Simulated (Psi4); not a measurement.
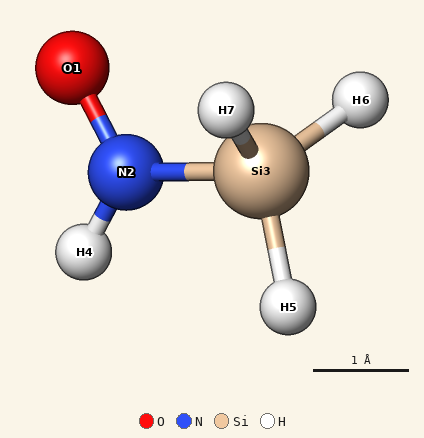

*The input geometry (ball-and-stick view, seen at a tilt; atoms are numbered from 1 in the order of the input).*

## Run report: SiNH4O (charge +1), single-point calculation

The run: single-point calculation of SiNH4O, charge +1. Method and program: revPBE/def2-SVPD, RKS (Psi4 1.11).

The geometry is that of the parent species in another charge or spin state. The geometry comes from this level: GFN2-xTB.

## Input file (input.json)
```
{
  "schema_name": "qcschema_input",
  "schema_version": 1,
  "molecule": {
    "schema_name": "qcschema_molecule",
    "schema_version": 2,
    "symbols": ["O", "N", "Si", "H", "H", "H", "H"],
    "geometry": [-0.60386198, -3.17730992, 1.82163929, -0.88102811, -1.6601433, -0.04841478, 0.63311494, 1.29329077, -0.05771224, -2.02261167, -2.32838825, -1.45663869, -0.1918261, 2.32432534, -2.4839505, -0.28345892, 2.70907358, 2.12609307, 3.34965294, 0.83915178, 0.09896496],
    "molecular_charge": 1,
    "molecular_multiplicity": 1,
    "fix_symmetry": "c1",
    "fix_com": true,
    "fix_orientation": true
  },
  "driver": "energy",
  "model": {
    "method": "revpbe",
    "basis": "def2-SVPD"
  },
  "keywords": {
    "reference": "rks",
    "puream": true,
    "e_convergence": 1e-09,
    "d_convergence": 1e-08,
    "scf_type": "pk",
    "dft_radial_points": 99,
    "dft_spherical_points": 590
  }
}
```

Run on 1 thread of Intel Xeon (Sapphire Rapids), 64 GiB of memory available, shared host.

Command:
```bash
psi4 --qcschema input.json -n 1 --memory 1600MB
```

## Output
```
Psi4 1.11 release

   => Loading Basis Set <=

    Name: DEF2-SVPD
    Role: ORBITAL
    Keyword: BASIS

         ---------------------------------------------------------
                                   SCF
                              RKS Reference
                        1 Threads,   1525 MiB Core
         ---------------------------------------------------------

  ==> Geometry <==

    Molecular point group: c1
    Full point group: C1

    Geometry (in Bohr), charge = 1, multiplicity = 1:

       Center              X                  Y                   Z               Mass
    ------------   -----------------  -----------------  -----------------  -----------------
         O           -0.603861980000    -3.177309920000     1.821639290000    15.994914619570
         N           -0.881028110000    -1.660143300000    -0.048414780000    14.003074004430
         SI           0.633114940000     1.293290770000    -0.057712240000    27.976926534650
         H           -2.022611670000    -2.328388250000    -1.456638690000     1.007825032230
         H           -0.191826100000     2.324325340000    -2.483950500000     1.007825032230
         H           -0.283458920000     2.709073580000     2.126093070000     1.007825032230
         H            3.349652940000     0.839151780000     0.098964960000     1.007825032230

  Running in c1 symmetry.

  Rotational constants: A =      1.16110  B =      0.18018  C =      0.16494 [cm^-1]
  Rotational constants: A =  34808.99380  B =   5401.74616  C =   4944.73819 [MHz]
  Nuclear repulsion =  108.348355582710155

  Charge       = 1
  Multiplicity = 1
  Electrons    = 32
  Nalpha       = 16
  Nbeta        = 16

  ==> Algorithm <==

  SCF Algorithm Type is PK.
  DIIS enabled.
  MOM disabled.
  Fractional occupation disabled.
  Guess Type is SAD.
  Energy threshold   = 1.00e-09
  Density threshold  = 1.00e-08
  Integral threshold = 1.00e-12

  ==> Primary Basis <==

  Basis Set: DEF2-SVPD
    Blend: DEF2-SVPD
    Number of shells: 43
    Number of basis functions: 99
    Number of Cartesian functions: 105
    Spherical Harmonics?: true
    Max angular momentum: 2

  ==> DFT Potential <==

   => LibXC <=

    Version 7.1.2

   => Composite Functional: REVPBE <=

    revPBE GGA Exchange-Correlation Functional

    Deriv               =              1
    GGA                 =           TRUE
    Meta                =          FALSE

    Exchange Hybrid     =          FALSE
    MP2 Hybrid          =          FALSE

   => Exchange Functionals <=

    1.0000   XC_GGA_X_PBE_R

   => Correlation Functionals <=

    1.0000     XC_GGA_C_PBE

   => LibXC Density Thresholds  <==

    XC_GGA_C_PBE:  1.00E-12
    XC_GGA_X_PBE_R:  1.00E-15

   => Molecular Quadrature <=

    Radial Scheme          =       TREUTLER
    Pruning Scheme         =           NONE
    Nuclear Scheme         =       TREUTLER

    Blocking Scheme        =         OCTREE
    BS radius alpha        =              1
    Pruning alpha          =              1
    Radial Points          =             99
    Spherical Points       =            590
    Total Points           =         392396
    Total Blocks           =           2849
    Max Points             =            256
    Max Functions          =             98
    Weights Tolerance      =       1.00E-15

  ==> Integral Setup <==

  Using in-core PK algorithm.
   Calculation information:
      Number of atoms:                   7
      Number of AO shells:              43
      Number of primitives:             73
      Number of atomic orbitals:       105
      Number of basis functions:        99

      Integral cutoff                 1.00e-12
      Number of threads:                 1

  Performing in-core PK
  Using 24507450 doubles for integral storage.
  We computed 440391 shell quartets total.
  Whereas there are 447931 unique shell quartets.

  ==> DiskJK: Disk-Based J/K Matrices <==

    J tasked:                  Yes
    K tasked:                   No
    wK tasked:                  No
    Memory [MiB]:              732
    Schwarz Cutoff:          1E-12

  Cached 33.3% of DFT collocation blocks in 0.334 [GiB].

  Minimum eigenvalue in the overlap matrix is 2.1297908846E-04.
  Reciprocal condition number of the overlap matrix is 2.6587199302E-05.
    Using symmetric orthogonalization.

  ==> Pre-Iterations <==

  SCF Guess: Superposition of Atomic Densities via on-the-fly atomic UHF (no occupation information).

   -------------------------
    Irrep   Nso     Nmo
   -------------------------
     A         99      99
   -------------------------
    Total      99      99
   -------------------------

  ==> Iterations <==

                        Total Energy        Delta E     RMS |[F,P]|

   @RKS iter SAD:  -421.18309361167428   -4.21183e+02   0.00000e+00
   @RKS iter   1:  -421.15270217146406    3.03914e-02   2.58977e-03 DIIS/ADIIS
   @RKS iter   2:  -421.09373009658782    5.89721e-02   3.57936e-03 DIIS/ADIIS
   @RKS iter   3:  -421.11489033343230   -2.11602e-02   4.13697e-03 DIIS/ADIIS
   @RKS iter   4:  -421.18826556861745   -7.33752e-02   9.79714e-04 DIIS/ADIIS
   @RKS iter   5:  -421.19396039101053   -5.69482e-03   3.54295e-04 DIIS/ADIIS
   @RKS iter   6:  -421.19460274988774   -6.42359e-04   5.95940e-05 DIIS
   @RKS iter   7:  -421.19462405725920   -2.13074e-05   1.42671e-05 DIIS
   @RKS iter   8:  -421.19462532058941   -1.26333e-06   1.60052e-06 DIIS
   @RKS iter   9:  -421.19462533495533   -1.43659e-08   1.68665e-07 DIIS
   @RKS iter  10:  -421.19462533513871   -1.83377e-10   3.00048e-08 DIIS
   @RKS iter  11:  -421.19462533514564   -6.93490e-12   8.69951e-09 DIIS
  Energy and wave function converged.

  ==> Post-Iterations <==

   Electrons on quadrature grid:
      Ntotal   =   32.0000002802 ; deviation = 2.802e-07

    Orbital Energies [Eh]
    ---------------------

    Doubly Occupied:

       1A    -65.678532     2A    -19.141762     3A    -14.437512
       4A     -5.322831     5A     -3.735644     6A     -3.729629
       7A     -3.729020     8A     -1.321742     9A     -0.992661
      10A     -0.812591    11A     -0.737110    12A     -0.696910
      13A     -0.658825    14A     -0.552420    15A     -0.547942
      16A     -0.517019

    Virtual:

      17A     -0.468183    18A     -0.241572    19A     -0.201614
      20A     -0.178298    21A     -0.175136    22A     -0.167989
      23A     -0.155171    24A     -0.095916    25A     -0.080623
      26A     -0.078638    27A     -0.061938    28A     -0.044695
      29A     -0.030357    30A     -0.026807    31A     -0.020487
      32A     -0.009503    33A      0.007246    34A      0.038340
      35A      0.047696    36A      0.073882    37A      0.081307
      38A      0.098407    39A      0.106299    40A      0.120018
      41A      0.143352    42A      0.145212    43A      0.161398
      44A      0.173949    45A      0.176478    46A      0.196198
      47A      0.219917    48A      0.244288    49A      0.284976
      50A      0.289713    51A      0.313777    52A      0.326006
      53A      0.348996    54A      0.374204    55A      0.390224
      56A      0.407919    57A      0.418157    58A      0.421255
      59A      0.440674    60A      0.481634    61A      0.532916
      62A      0.561442    63A      0.578868    64A      0.609826
      65A      0.621763    66A      0.744029    67A      0.782474
      68A      0.791737    69A      0.792768    70A      0.825422
      71A      0.859236    72A      1.070440    73A      1.128911
      74A      1.164762    75A      1.179853    76A      1.297962
      77A      1.318101    78A      1.404629    79A      1.457541
      80A      1.473954    81A      1.474662    82A      1.598012
      83A      1.606709    84A      1.624787    85A      1.715985
      86A      1.748286    87A      1.754205    88A      1.783636
      89A      1.998531    90A      2.025186    91A      2.103083
      92A      2.142575    93A      2.190113    94A      2.433594
      95A      2.437889    96A      2.698877    97A      2.783048
      98A      2.983189    99A      3.451218

    Final Occupation by Irrep:
              A
    DOCC [    16 ]
    NA   [    16 ]
    NB   [    16 ]

  @RKS Final Energy:  -421.19462533514564

   => Energetics <=

    Nuclear Repulsion Energy =            108.3483555827101554
    One-Electron Energy =                -787.0769052832428088
    Two-Electron Energy =                 294.9045466113557268
    DFT Exchange-Correlation Energy =     -37.3706222459686970
    Empirical Dispersion Energy =           0.0000000000000000
    VV10 Nonlocal Energy =                  0.0000000000000000
    Total Energy =                       -421.1946253351456448

Computation Completed

Properties will be evaluated at   0.000000,   0.000000,   0.000000 [a0]

Properties computed using the SCF density matrix

 Multipole Moments:

 ------------------------------------------------------------------------------------
     Multipole            Electronic (a.u.)      Nuclear  (a.u.)        Total (a.u.)
 ------------------------------------------------------------------------------------

 L = 1.  Multiply by 2.5417464519 to convert [e a0] to [Debye]
 Dipole X            :          0.9921806           -1.2827272           -0.2905466
 Dipole Y            :         15.1893017          -15.3892492           -0.1999475
 Dipole Z            :        -12.0392747           11.7107083           -0.3285664
 Magnitude           :                                                    0.4820293

 ------------------------------------------------------------------------------------

	total time  =         16 seconds =       0.27 minutes

    Psi4 run time: 0:00:16.32
```

## File result.json
```
{
 "driver": "energy",
 "model": {
  "method": "revpbe",
  "basis": "def2-SVPD"
 },
 "success": true,
 "return_result": -421.19462533514564,
 "properties": {
  "calcinfo_nbasis": 99,
  "calcinfo_nmo": 99,
  "calcinfo_nalpha": 16,
  "calcinfo_nbeta": 16,
  "calcinfo_natom": 7,
  "nuclear_repulsion_energy": 108.34835558271016,
  "return_energy": -421.19462533514564,
  "scf_one_electron_energy": -787.0769052832428,
  "scf_two_electron_energy": 294.9045466113557,
  "scf_xc_energy": -37.3706222459687,
  "scf_dipole_moment": [-0.290546622539565, -0.1999475097254244, -0.3285663854110741],
  "scf_total_energy": -421.19462533514564,
  "scf_iterations": 11
 }
}
```

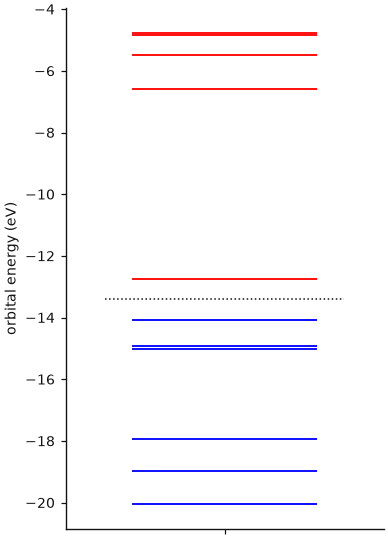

*Orbital energies near the frontier; the dotted line parts filled from empty levels, and levels within 0.02 eV of each other stand side by side.*

Highest filled −14.07 eV, lowest empty −12.74 eV, 1.33 eV apart.

## Results in brief

```tsv
quantity	value
outcome	converged
total energy	−421.194625 hartree
basis functions	99
HOMO	−14.07 eV
LUMO	−12.74 eV
wall time	17 s
peak memory	0.75 GiB
```
